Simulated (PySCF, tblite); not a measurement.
# C₃H₄O: protonation

Wanted: protonation for C₃H₄O (`CC=C=O`).

Programs: tblite 0.8.0 and PySCF 2.14.0, with routines of our own; each step states its level. All values are computed. Atoms count from 0.

## (1) The system as given

8 atoms, charge 0, multiplicity 1; geometry from: start built from the parent or by distance geometry.

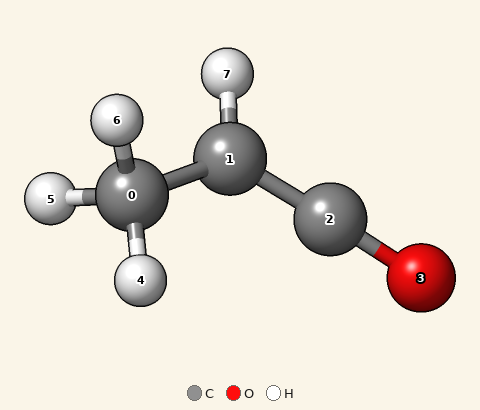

The starting geometry (carbon grey, oxygen red, hydrogen white).

## (2) Relaxing the molecule with GFN2-xTB

Job settings and geometry (Å):

```
{"job": {"kind": "relax", "xc": "GFN2-xTB", "basis": "xTB"}, "charge": 0, "multiplicity": 1}
C     -0.876800    -0.364900    -0.119800
C      0.250200     0.487200     0.213200
C      1.514200     0.169300    -0.027800
O      2.678300    -0.110700    -0.295000
H     -0.652000    -1.283500    -0.662400
H     -1.572200     0.267200    -0.763400
H     -1.419700    -0.568400     0.848400
H      0.096300     1.422500     0.757600
```

The run is started by

```console
> OMP_NUM_THREADS=1 python redox_run.py task.json out
```

This one command runs all jobs of the session in turn.

The log of the run:

```text
step      E/eV     max force
  0    -339.29124    4.928
  1    -339.43413    7.598
  2    -339.50835    5.012
  3    -339.60113    1.300
  4    -339.62331    0.389
  5    -339.62773    0.213
  6    -339.63247    0.197
  7    -339.63406    0.150
  8    -339.63623    0.122
  9    -339.63729    0.087
 10    -339.63787    0.083
 11    -339.63825    0.060
 12    -339.63862    0.064
 13    -339.63885    0.049
 14    -339.63894    0.021
 15    -339.63899    0.025
 16    -339.63905    0.031
 17    -339.63913    0.038
 18    -339.63921    0.026
 19    -339.63926    0.021
 20    -339.63932    0.023
 21    -339.63940    0.039
 22    -339.63948    0.038
 23    -339.63953    0.018
 24    -339.63955    0.012
 25    -339.63956    0.009
```

Relaxation path:

```
step  energy from step 0 (eV)  largest force (eV/Å)
   0                   0.0000                4.9277
   1                  -0.1429                7.5984
   2                  -0.2171                5.0124
   3                  -0.3099                1.2996
   4                  -0.3321                0.3891
   5                  -0.3365                0.2127
   6                  -0.3412                0.1967
   7                  -0.3428                0.1498
   8                  -0.3450                0.1216
   9                  -0.3460                0.0870
  10                  -0.3466                0.0833
  11                  -0.3470                0.0600
  12                  -0.3474                0.0641
  13                  -0.3476                0.0487
  14                  -0.3477                0.0209
  15                  -0.3477                0.0248
  16                  -0.3478                0.0309
  17                  -0.3479                0.0375
  18                  -0.3480                0.0260
  19                  -0.3480                0.0206
  20                  -0.3481                0.0227
  21                  -0.3482                0.0385
  22                  -0.3482                0.0383
  23                  -0.3483                0.0183
  24                  -0.3483                0.0119
  25                  -0.3483                0.0091
```

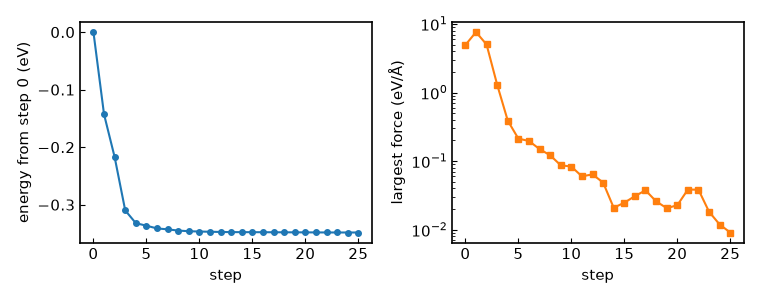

Energy and largest force along the relaxation.

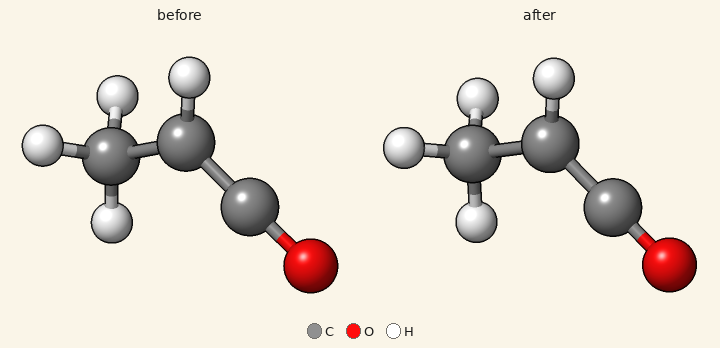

Before and after, at one scale.

Close pairs (by a distance rule), those that changed most:

```
 bond  before (Å)  after (Å)  change (Å)
C2–O3       1.227      1.166      -0.061
C0–C1       1.452      1.505      +0.054
C0–H5       1.139      1.089      -0.050
C0–H6       1.129      1.090      -0.039
C1–C2       1.325      1.292      -0.033
C1–H7       1.093      1.078      -0.015
C0–H4       1.090      1.086      -0.004
```

The final coordinates are the input of the step that follows.

## (3) Harmonic vibrations with GFN2-xTB

Job settings and geometry (Å):

```
{"job": {"kind": "ir", "xc": "GFN2-xTB", "basis": "xTB"}, "charge": 0, "multiplicity": 1}
C     -0.905747    -0.335590    -0.109664
C      0.298862     0.498174     0.235833
C      1.516862     0.170357    -0.043761
O      2.617402    -0.122016    -0.293972
H     -0.608347    -1.243248    -0.626960
H     -1.580152     0.229353    -0.752151
H     -1.447023    -0.609903     0.795206
H      0.126258     1.431698     0.746339
```

The log of the run:

```text
mode    cm-1     km/mol
  1     128.3      0.02
  2     179.5      1.43
  3     410.4     37.47
  4     568.8     22.50
  5     585.1     12.19
  6     938.8      4.59
  7    1041.8     13.96
  8    1044.2      0.60
  9    1138.1      2.62
 10    1398.6      0.02
 11    1405.7     21.96
 12    1478.5      4.97
 13    1492.7      2.28
 14    2290.8    991.12
 15    2997.1     30.26
 16    3012.0     28.86
 17    3053.6     18.85
 18    3086.4      5.34
ZPE 157.013  H(298)-E 172.381  G(298)-E 86.207 kJ/mol  S 289.03 J/(mol K)
```

Which atoms move in the most intense modes:

```csv
cm⁻¹,km/mol,atoms
410,37.5,"C2 68 %, C1 16 %, O3 14 %"
569,22.5,"H7 73 %, C1 13 %"
1042,14.0,"C1 29 %, H7 27 %, H4 18 %, C0 11 %"
1406,22.0,"C1 49 %, O3 21 %"
2291,991.1,"C2 69 %, O3 19 %, C1 11 %"
2997,30.3,"H6 49 %, H5 42 %"
3012,28.9,"H5 52 %, H6 44 %"
3054,18.9,H4 90 %
```

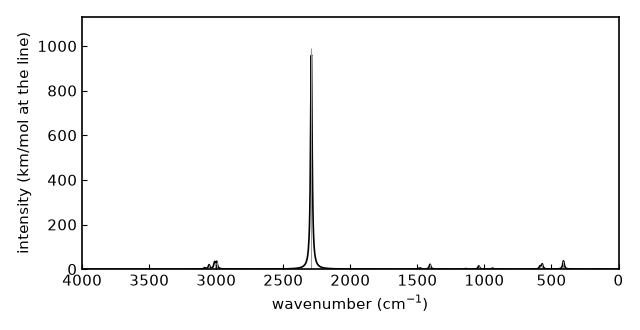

The infrared spectrum from these modes, unscaled. Lines are broadened to a width of 14 cm⁻¹ (Lorentzian).

## (4) Geometry optimisation at PBE0-D3(BJ)/def2-SVP

The job, as its differences from that of step 3:

```diff
@@ -1,2 +1,2 @@
-{"job": {"kind": "ir", "xc": "GFN2-xTB", "basis": "xTB"}, "charge": 0, "multiplicity": 1}
+{"job": {"xc": "PBE0", "basis": "def2-SVP", "d3": "d3bj", "grid": 1, "kind": "geom"}, "charge": 0, "multiplicity": 1}
 C     -0.905747    -0.335590    -0.109664
```

The log of the run:

```text
step   0  E = -191.55188978  max force = 0.030888
step   1  E = -191.55341270  max force = 0.002702
step   2  E = -191.55343173  max force = 0.000190
step   3  E = -191.55343101  max force = 0.000246
optimisation converged
```

Wall time 4.8 s (1 thread of Arm Neoverse V2, shared host).

Along the way:

```csv
step,energy from step 0 (eV),largest force component (eV/Å)
0,0.0000,1.5883
1,-0.0414,0.1389
2,-0.0420,0.0098
3,-0.0419,0.0126
```

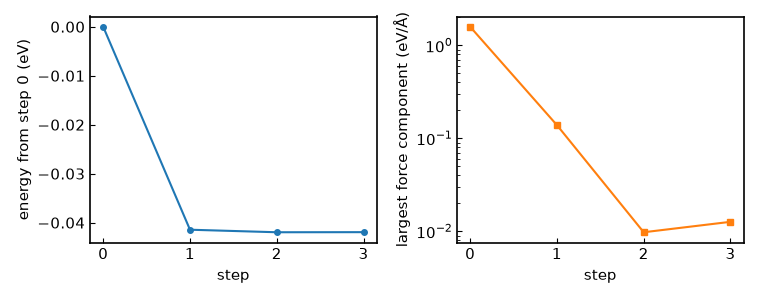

Energy and force, step by step.

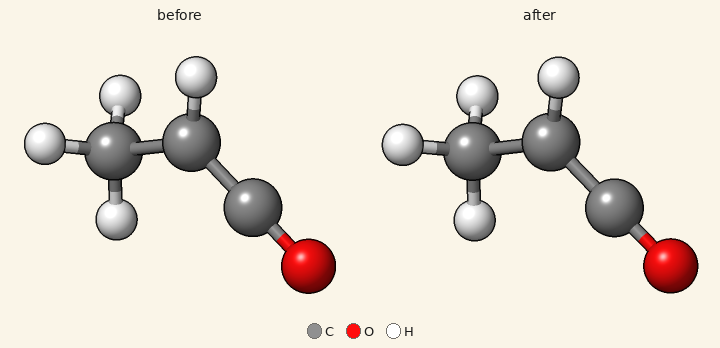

The geometry before (left) and after (right).

Close pairs (by a distance rule), those that changed most:

```csv
bond,before (Å),after (Å),change (Å)
C1–C2,1.292,1.317,+0.025
C1–H7,1.078,1.094,+0.016
C0–H4,1.086,1.099,+0.013
C0–H5,1.089,1.102,+0.012
C0–H6,1.090,1.102,+0.012
C2–O3,1.166,1.164,-0.002
C0–C1,1.505,1.504,-0.002
```

The final coordinates are the input of the step that follows.

```csv
at the end point,value
point group (found at 0.08 Å tolerance),Cs
"rotational constants (GHz, main isotopes)","39.941, 4.448, 4.106"
dipole moment (D),1.72
```

## (5) Harmonic vibrations (C3H4O): PBE0-D3(BJ)/def2-SVP

Job settings and geometry (Å):

```
{"job": {"xc": "PBE0", "basis": "def2-SVP", "d3": "d3bj", "grid": 2, "kind": "hessian"}, "charge": 0, "multiplicity": 1}
C     -0.910601    -0.338504    -0.096897
C      0.289437     0.504615     0.234854
C      1.530261     0.181745    -0.064738
O      2.627575    -0.101430    -0.330711
H     -0.622883    -1.261621    -0.619176
H     -1.612419     0.206384    -0.748413
H     -1.457903    -0.629377     0.814008
H      0.172993     1.457239     0.760480
```

The log of the run:

```text
coarse grid: 6824 points
cycle   1  E = -191.4379119772  dE =  4.957e-01  |g| = 6.304e-01  |ddm| = 2.993e+00
cycle   2  E = -191.2095816008  dE =  2.283e-01  |g| = 1.274e+00  |ddm| = 1.351e+00
cycle   3  E = -191.5106546572  dE = -3.011e-01  |g| = 1.792e-01  |ddm| = 9.678e-01
cycle   4  E = -191.5182546463  dE = -7.600e-03  |g| = 5.390e-02  |ddm| = 1.969e-01
cycle   5  E = -191.5189596873  dE = -7.050e-04  |g| = 1.167e-02  |ddm| = 6.407e-02
cycle   6  E = -191.5189958314  dE = -3.614e-05  |g| = 2.205e-03  |ddm| = 1.446e-02
cycle   7  E = -191.5189970070  dE = -1.176e-06  |g| = 5.211e-04  |ddm| = 2.532e-03
final grid: 66320 points
cycle   8  E = -191.5534155409  dE =  1.262e-06  |g| = 1.040e-02  |ddm| = 1.917e-02
cycle   9  E = -191.5533392406  dE =  7.630e-05  |g| = 2.191e-02  |ddm| = 2.275e-02
cycle  10  E = -191.5534376679  dE = -9.843e-05  |g| = 1.617e-03  |ddm| = 1.671e-02
cycle  11  E = -191.5534383001  dE = -6.322e-07  |g| = 1.075e-04  |ddm| = 1.475e-03
cycle  12  E = -191.5534383028  dE = -2.624e-09  |g| = 3.818e-05  |ddm| = 1.615e-04
cycle  13  E = -191.5534383031  dE = -3.626e-10  |g| = 8.520e-06  |ddm| = 4.178e-05
cycle  14  E = -191.5534383031  dE = -1.410e-11  |g| = 3.531e-06  |ddm| = 1.028e-05
converged SCF energy = -191.5534383031

mode    cm-1
  1     141.8
  2     206.2
  3     513.5
  4     567.1
  5     652.0
  6     913.6
  7    1039.2
  8    1076.5
  9    1149.7
 10    1391.7
 11    1433.2
 12    1452.6
 13    1491.9
 14    2284.7
 15    3051.3
 16    3131.2
 17    3164.8
 18    3209.0
ZPE 160.718  H(298)-E 175.600  G(298)-E 90.369 kJ/mol  S 285.87 J/(mol K)
```

It took 37 s on 1 thread of Arm Neoverse V2, shared host; peak memory 1.2 GiB.

Zero-point energy 160.72 kJ/mol (xTB gave 157.01).

## (6) Single point (C₃H₄O): wB97X-D3(BJ)/def2-TZVP

Geometry: PBE0-D3(BJ)/def2-SVP.

The job, as its differences from that of step 5:

```diff
@@ -1,2 +1,2 @@
-{"job": {"xc": "PBE0", "basis": "def2-SVP", "d3": "d3bj", "grid": 2, "kind": "hessian"}, "charge": 0, "multiplicity": 1}
+{"job": {"kind": "sp", "xc": "wB97X", "basis": "def2-TZVP", "d3": "d3bj", "grid": 2}, "charge": 0, "multiplicity": 1}
 C     -0.910601    -0.338504    -0.096897
```

The log of the run:

```text
coarse grid: 6824 points
cycle   1  E = -191.9746650398  dE =  6.225e-01  |g| = 6.548e-01  |ddm| = 2.203e+00
cycle   2  E = -191.9041496190  dE =  7.052e-02  |g| = 9.663e-01  |ddm| = 8.958e-01
cycle   3  E = -192.0608362523  dE = -1.567e-01  |g| = 6.916e-02  |ddm| = 5.561e-01
cycle   4  E = -192.0617085302  dE = -8.723e-04  |g| = 3.598e-02  |ddm| = 6.504e-02
cycle   5  E = -192.0620404318  dE = -3.319e-04  |g| = 6.524e-03  |ddm| = 3.246e-02
cycle   6  E = -192.0620590549  dE = -1.862e-05  |g| = 1.715e-03  |ddm| = 7.958e-03
cycle   7  E = -192.0620615686  dE = -2.514e-06  |g| = 7.782e-04  |ddm| = 3.525e-03
final grid: 66320 points
cycle   8  E = -192.0560576369  dE = -2.412e-05  |g| = 4.719e-03  |ddm| = 3.771e-02
cycle   9  E = -192.0560542983  dE =  3.339e-06  |g| = 6.510e-03  |ddm| = 5.250e-03
cycle  10  E = -192.0560613796  dE = -7.081e-06  |g| = 2.668e-04  |ddm| = 3.404e-03
cycle  11  E = -192.0560613950  dE = -1.542e-08  |g| = 1.230e-04  |ddm| = 2.898e-04
cycle  12  E = -192.0560613989  dE = -3.870e-09  |g| = 2.221e-05  |ddm| = 1.059e-04
converged SCF energy = -192.0560613989
```

Wall time 4.6 s (1 thread of Arm Neoverse V2, shared host); peak memory 0.56 GiB.

Orbitals, density, ELF and potential are computed afterwards from the orbital file.

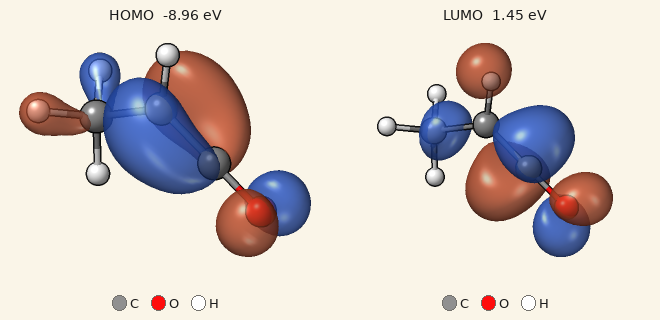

Frontier orbitals at wB97X/def2-TZVP; each surface holds 70 % of the orbital's density, blue and red mark the sign.

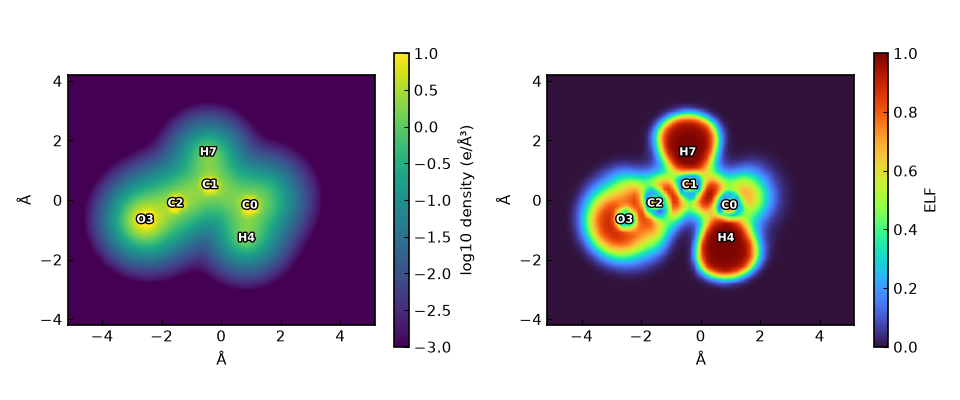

Density (left) and ELF (right) in a plane through or near 6 of the atoms.

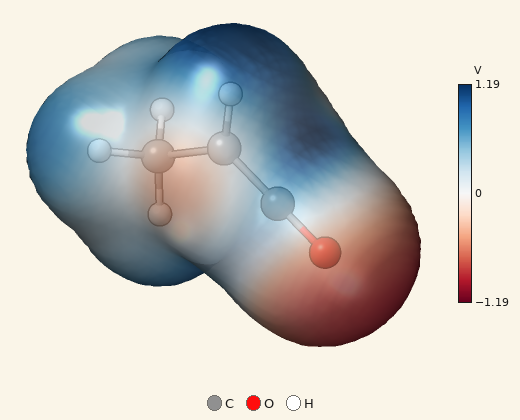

The potential that a unit positive charge feels on the 0.002 e/bohr³ surface, from -0.96 V near O3 to 1.19 V near H7.

(Continued in part 2 of 3.)
